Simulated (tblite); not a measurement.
**Saddle-point search, with input and output: C6H8O2Pd**

- system: C6H8O2Pd (Pd(allyl)(malonaldehydate)), SMILES C1=C[O][Pd+]23(<-[CH2]=[CH]->2[CH2-]->3)<-[O]=C1
- method: GFN2-xTB saddle search (eigenvector following) and harmonic vibrations, gas phase (tblite 0.8.0)

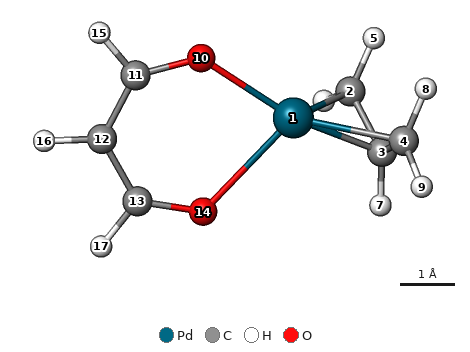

The starting structure (ball-and-stick view, seen at a tilt; atoms are numbered from 1 in the order of the input). Sticks mark near contacts.

**Input file**
```
{"job": {"xc": "GFN2-xTB", "basis": "xTB", "kind": "saddle"}, "charge": 0, "multiplicity": 1}
Pd     0.411875     0.354589     0.580535
C      0.167536    -1.118965     2.011330
C     -0.523616     0.071626     2.385574
C      0.258575     1.228443     2.498216
H      1.137173    -1.343114     2.455215
H     -0.432414    -1.982666     1.730810
H     -1.609046     0.116650     2.405827
H      1.281189     1.153900     2.878424
H     -0.233944     2.184680     2.652715
O      1.503307    -0.133641    -1.129574
C      1.172598    -0.215185    -2.344987
C     -0.083067    -0.156408    -2.927063
C     -1.286994     0.094808    -2.242191
O     -1.447119     0.336578    -1.035087
H      2.014249    -0.371196    -3.043723
H     -0.139510    -0.306303    -3.993811
H     -2.190793     0.086205    -2.882210
```

The first line tells a small driver script what to run in tblite; the rest is the geometry in Å.

Machine: 1 CPU thread, shared host.

Run as:
```bash
OMP_NUM_THREADS=1 python <driver script> task.json out
```

**What the program printed**
```
step      E/eV     max force
  0    -803.95411   0.0436
  1    -803.94775   0.0574
  2    -803.93471   0.0740
  3    -803.92751   0.1155
  4    -803.92780   0.0665
  5    -803.93126   0.1218
  6    -803.93031   0.0187
  7    -803.93164   0.0175
  8    -803.93282   0.0342
  9    -803.93356   0.0399
 10    -803.93400   0.0237
 11    -803.93433   0.0158
 12    -803.93443   0.0112
 13    -803.93450   0.0089
 14    -803.93453   0.0058
 15    -803.93454   0.0041
 16    -803.93455   0.0014
lowest wavenumbers (cm-1): -112.7 11.8 57.4 99.8 152.5 206.5
```

**Trajectory as extended XYZ (Å, eV, eV/Å), 6 of the 12 frames kept, from step=0 to step=16**
```
17
Properties=species:S:1:pos:R:3:forces:R:3 step=0 energy=-803.95411
Pd    0.4119    0.3546    0.5805    0.0160  -0.0080   0.0000
C     0.1675   -1.1190    2.0113    0.0180  -0.0010   0.0010
C    -0.5236    0.0716    2.3856   -0.0020  -0.0060  -0.0090
C     0.2586    1.2284    2.4982   -0.0150   0.0040  -0.0020
H     1.1372   -1.3431    2.4552    0.0140   0.0070   0.0120
H    -0.4324   -1.9827    1.7308    0.0220  -0.0050  -0.0060
H    -1.6090    0.1166    2.4058   -0.0020  -0.0180  -0.0220
H     1.2812    1.1539    2.8784   -0.0160   0.0190   0.0010
H    -0.2339    2.1847    2.6527   -0.0260  -0.0010  -0.0070
O     1.5033   -0.1336   -1.1296    0.0160  -0.0390   0.0110
C     1.1726   -0.2152   -2.3450   -0.0070  -0.0150  -0.0090
C    -0.0831   -0.1564   -2.9271   -0.0030   0.0050   0.0140
C    -1.2870    0.0948   -2.2422    0.0030   0.0150   0.0140
O    -1.4471    0.3366   -1.0351    0.0100   0.0310  -0.0070
H     2.0142   -0.3712   -3.0437   -0.0070  -0.0170  -0.0010
H    -0.1395   -0.3063   -3.9938   -0.0130   0.0060  -0.0010
H    -2.1908    0.0862   -2.8822   -0.0070   0.0220   0.0070
17
Properties=species:S:1:pos:R:3:forces:R:3 step=2 energy=-803.93471
Pd    0.4985    0.4020    0.5876   -0.0130  -0.0270   0.0000
C     0.1015   -1.1012    1.9476    0.0080   0.0020   0.0020
C    -0.5371    0.1150    2.3320    0.0460   0.0370  -0.0020
C     0.3040    1.2226    2.5242   -0.0410  -0.0610  -0.0090
H     1.0399   -1.3938    2.4222   -0.0230   0.0150  -0.0120
H    -0.5321   -1.9189    1.6047    0.0530   0.0430   0.0190
H    -1.6184    0.2218    2.2879    0.0300  -0.0080  -0.0050
H     1.2965    1.0811    2.9637   -0.0530   0.0100  -0.0220
H    -0.1445    2.2013    2.6803   -0.0110  -0.0280  -0.0040
O     1.5584   -0.0617   -1.1432   -0.0190  -0.0190  -0.0030
C     1.1908   -0.1574   -2.3487   -0.0640  -0.0100  -0.0200
C    -0.0851   -0.1773   -2.8913    0.0200   0.0070   0.0510
C    -1.2877   -0.0049   -2.1757    0.0310   0.0070  -0.0250
O    -1.4330    0.2235   -0.9653    0.0200   0.0260   0.0110
H     2.0182   -0.2560   -3.0750   -0.0250  -0.0140   0.0020
H    -0.1635   -0.3261   -3.9570    0.0020   0.0010   0.0010
H    -2.2063   -0.0702   -2.7940    0.0380   0.0200   0.0140
17
Properties=species:S:1:pos:R:3:forces:R:3 step=5 energy=-803.93126
Pd    0.3349    0.2611    0.5862    0.0000  -0.0410   0.0660
C     0.0734   -1.1356    2.0898   -0.0040  -0.0050  -0.0200
C    -0.5354    0.1051    2.4253    0.0160   0.0410  -0.0180
C     0.3391    1.2117    2.4662   -0.0210  -0.0380  -0.0140
H     1.0519   -1.3843    2.5029   -0.0040  -0.0010  -0.0140
H    -0.5757   -1.9821    1.8668    0.0280   0.0360   0.0130
H    -1.6152    0.2161    2.4766    0.0080   0.0100   0.0010
H     1.3450    1.0916    2.8718   -0.0080   0.0020  -0.0060
H    -0.0883    2.2090    2.5548   -0.0030  -0.0160  -0.0010
O     1.5172   -0.0270   -1.1660    0.0010   0.0120  -0.0010
C     1.1961   -0.1144   -2.3818    0.0400   0.0010   0.0230
C    -0.0631   -0.1186   -2.9629   -0.0350  -0.0030  -0.0180
C    -1.2769    0.0002   -2.2655   -0.0220   0.0170   0.0890
O    -1.4477    0.1483   -1.0417    0.0100  -0.0180  -0.1200
H     2.0414   -0.2088   -3.0871    0.0200  -0.0060   0.0000
H    -0.1140   -0.2309   -4.0352   -0.0050   0.0050   0.0190
H    -2.1827   -0.0414   -2.9001   -0.0220   0.0050   0.0010
17
Properties=species:S:1:pos:R:3:forces:R:3 step=10 energy=-803.93400
Pd    0.2860    0.1342    0.5870    0.0000  -0.0080   0.0140
C     0.0945   -1.1653    2.1921   -0.0100   0.0120  -0.0020
C    -0.5330    0.0823    2.4522    0.0210   0.0060  -0.0080
C     0.3247    1.2044    2.3888   -0.0170  -0.0150  -0.0070
H     1.0898   -1.3624    2.5923   -0.0040   0.0010  -0.0060
H    -0.5391   -2.0399    2.0506    0.0100   0.0170   0.0050
H    -1.6120    0.1799    2.5306    0.0000   0.0020  -0.0010
H     1.3389    1.1337    2.7842   -0.0030  -0.0010  -0.0020
H    -0.1207    2.1980    2.4089    0.0030  -0.0170   0.0000
O     1.4984   -0.0760   -1.1629   -0.0060   0.0010  -0.0120
C     1.1943   -0.1208   -2.3849    0.0010   0.0010   0.0090
C    -0.0577   -0.0707   -2.9836    0.0020  -0.0010  -0.0020
C    -1.2779    0.0499   -2.2982   -0.0040   0.0030   0.0140
O    -1.4606    0.1400   -1.0714    0.0030  -0.0030  -0.0190
H     2.0476   -0.2173   -3.0809    0.0010   0.0000   0.0020
H    -0.0962   -0.1355   -4.0600    0.0010   0.0010   0.0090
H    -2.1769    0.0657   -2.9447    0.0020   0.0010   0.0050
17
Properties=species:S:1:pos:R:3:forces:R:3 step=13 energy=-803.93450
Pd    0.2657    0.0325    0.5870    0.0000  -0.0010   0.0060
C     0.1039   -1.1838    2.2671   -0.0040   0.0060  -0.0010
C    -0.5330    0.0683    2.4606    0.0080   0.0000  -0.0040
C     0.3150    1.1934    2.3216   -0.0060  -0.0050  -0.0010
H     1.1073   -1.3464    2.6625   -0.0020   0.0000  -0.0020
H    -0.5207   -2.0722    2.1859    0.0040   0.0070   0.0010
H    -1.6118    0.1620    2.5470    0.0000   0.0000   0.0000
H     1.3316    1.1562    2.7149   -0.0020   0.0000  -0.0020
H    -0.1407    2.1817    2.2855    0.0020  -0.0080   0.0010
O     1.4909   -0.1169   -1.1621   -0.0030   0.0000  -0.0060
C     1.1941   -0.1197   -2.3864    0.0000   0.0000   0.0040
C    -0.0538   -0.0336   -2.9900    0.0010   0.0000  -0.0010
C    -1.2762    0.0800   -2.3076   -0.0020   0.0000   0.0060
O    -1.4652    0.1257   -1.0794    0.0010   0.0000  -0.0080
H     2.0503   -0.2040   -3.0805    0.0000   0.0000   0.0010
H    -0.0865   -0.0576   -4.0682    0.0010   0.0000   0.0040
H    -2.1709    0.1345   -2.9579    0.0020   0.0000   0.0030
17
Properties=species:S:1:pos:R:3:forces:R:3 step=16 energy=-803.93455
Pd    0.2608   -0.0148    0.5873    0.0000   0.0000   0.0010
C     0.1071   -1.1911    2.3000    0.0000   0.0010   0.0000
C    -0.5334    0.0622    2.4613    0.0010   0.0000   0.0000
C     0.3108    1.1867    2.2893   -0.0010  -0.0010   0.0000
H     1.1131   -1.3388    2.6944    0.0000   0.0000   0.0000
H    -0.5139   -2.0838    2.2457    0.0000   0.0010   0.0000
H    -1.6123    0.1551    2.5484    0.0000   0.0000   0.0000
H     1.3277    1.1645    2.6828    0.0000   0.0000   0.0000
H    -0.1492    2.1715    2.2267    0.0000  -0.0010   0.0000
O     1.4891   -0.1336   -1.1620    0.0000   0.0000   0.0000
C     1.1942   -0.1179   -2.3865    0.0000   0.0000   0.0000
C    -0.0523   -0.0165   -2.9906    0.0000   0.0000   0.0000
C    -1.2751    0.0928   -2.3084    0.0000   0.0000   0.0000
O    -1.4660    0.1187   -1.0800    0.0000   0.0000  -0.0010
H     2.0511   -0.1962   -3.0805    0.0000   0.0000   0.0000
H    -0.0832   -0.0224   -4.0690    0.0000   0.0000   0.0000
H    -2.1684    0.1636   -2.9590    0.0000   0.0000   0.0000
```

**Summary**

- outcome: converged
- total energy: −803.9346 eV
- point group: Cs
- wall time: 4 s
- peak memory: 0.19 GiB

Hardware used: one thread of Arm Neoverse V2. The machine was shared with other jobs.
